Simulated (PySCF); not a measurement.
## NMR shielding calculation, with input and output: CHBrCl2

- system: CHBrCl2 (bromodichloromethane)
- method: GIAO PBE0/pcSseg-1 NMR shielding, non-relativistic, gas phase (PySCF 2.14.0)

The geometry comes from this level: GFN2-xTB, MD frame at 3900 fs, 600 K. Figures and captions count atoms from 1; the log counts them from 0 in places.

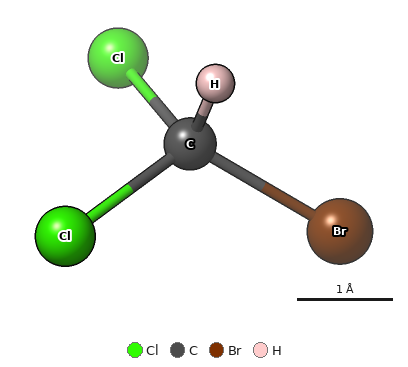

Fig. 1: The structure (ball-and-stick view, seen at a tilt). Bond lengths as drawn: Br–C 1.90 Å, C–Cl 1.73 to 1.80 Å and C–H 1.01 Å.

Input file
```
{"job": {"kind": "nmr", "xc": "PBE0", "basis": "pcSseg-1", "pop": false}, "charge": 0, "multiplicity": 1}
Cl    -1.164506     3.245774    -0.773629
C      0.265162     2.153875    -0.721627
Cl     0.809891     2.178629     0.922111
Br     1.632518     2.444715    -2.008817
H     -0.128591     1.248374    -0.917430
```

The first line tells a small driver script what to run in PySCF; the rest is the geometry in Å.

Launch command:
```bash
OMP_NUM_THREADS=1 python <driver script> task.json out
```

What the program printed
```
coarse grid: 27616 points
cycle   1  E = -3532.2119498765  dE = -6.860e-01  |g| = 8.015e-01  |ddm| = 2.320e+00
cycle   2  E = -3532.1135308509  dE =  9.842e-02  |g| = 8.687e-01  |ddm| = 1.023e+00
cycle   3  E = -3532.2539743716  dE = -1.404e-01  |g| = 2.745e-01  |ddm| = 8.450e-01
cycle   4  E = -3532.2712245417  dE = -1.725e-02  |g| = 5.834e-02  |ddm| = 2.415e-01
cycle   5  E = -3532.2716900292  dE = -4.655e-04  |g| = 8.691e-03  |ddm| = 5.506e-02
cycle   6  E = -3532.2717059152  dE = -1.589e-05  |g| = 1.967e-03  |ddm| = 1.454e-02
cycle   7  E = -3532.2717070593  dE = -1.144e-06  |g| = 2.482e-04  |ddm| = 2.946e-03
final grid: 53152 points
cycle   8  E = -3532.2717138675  dE = -9.712e-09  |g| = 2.512e-04  |ddm| = 6.518e-04
cycle   9  E = -3532.2717138678  dE = -2.606e-10  |g| = 2.419e-04  |ddm| = 4.833e-04
cycle  10  E = -3532.2717138780  dE = -1.017e-08  |g| = 4.099e-05  |ddm| = 2.429e-04
cycle  11  E = -3532.2717138783  dE = -3.624e-10  |g| = 6.185e-06  |ddm| = 3.616e-05
```

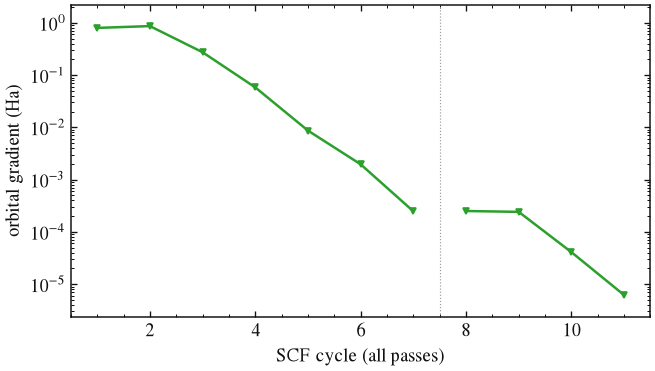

Fig. 2: Convergence of the self-consistent field: orbital gradient against the SCF cycle. The dotted line marks the change from a coarse to the final integration grid. The first 7 cycles use a coarse grid, the final grid takes over at cycle 8, and the field converges after 11 cycles in all.

```
converged SCF energy = -3532.2717138783

GIAO shielding tensors (ppm)
atom      isotropic    diamagn.    paramagn.     s11        s22        s33       span
  0 Cl     508.348    1143.310    -634.963     71.474    471.297    982.272    910.797
  1 C       90.553     242.745    -152.192     40.388    112.228    119.045     78.657
  2 Cl     563.083    1144.972    -581.890    180.115    567.634    941.499    761.384
  3 Br    1743.440    3117.996   -1374.555    916.051   1495.924   2818.346   1902.294
  4 H       25.666      29.479      -3.813     22.600     25.615     28.784      6.185
```

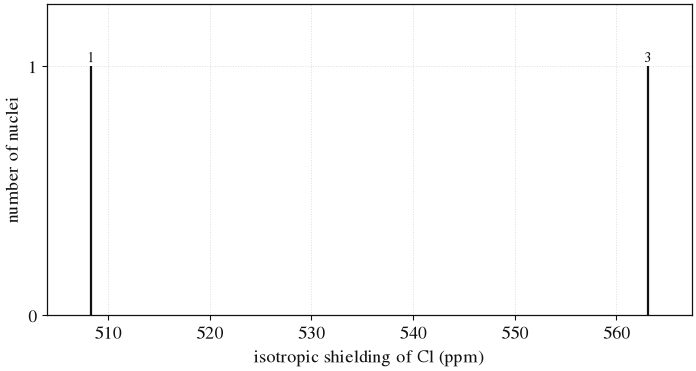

Fig. 3: Isotropic shieldings of the chlorine nuclei in this fixed geometry, labelled by atom number; shielding grows to the right, so chemical shift grows to the left. The least shielded is Cl1 (508.3 ppm), the most shielded Cl3 (563.1 ppm).

Key numbers

```json
{"quantity": "outcome", "value": "converged"}
{"quantity": "total energy", "value": "−3532.271714 hartree"}
{"quantity": "HOMO", "value": "−8.66 eV"}
{"quantity": "LUMO", "value": "−1.38 eV"}
{"quantity": "dipole moment", "value": "1.17 D"}
{"quantity": "isotropic shielding, Cl", "value": "508.3 to 563.1 ppm"}
{"quantity": "isotropic shielding, C", "value": "90.6 ppm"}
{"quantity": "isotropic shielding, Br", "value": "1743.4 ppm"}
{"quantity": "isotropic shielding, H", "value": "25.7 ppm"}
{"quantity": "hardware", "value": "1 CPU thread, shared host"}
{"quantity": "wall time", "value": "9.1 s"}
{"quantity": "peak memory", "value": "0.54 GiB"}
```

Remarks

Spin–orbit coupling is left out, which matters for the heavy atoms.

Hardware: one thread of Arm Neoverse N1. The machine was shared with other jobs.
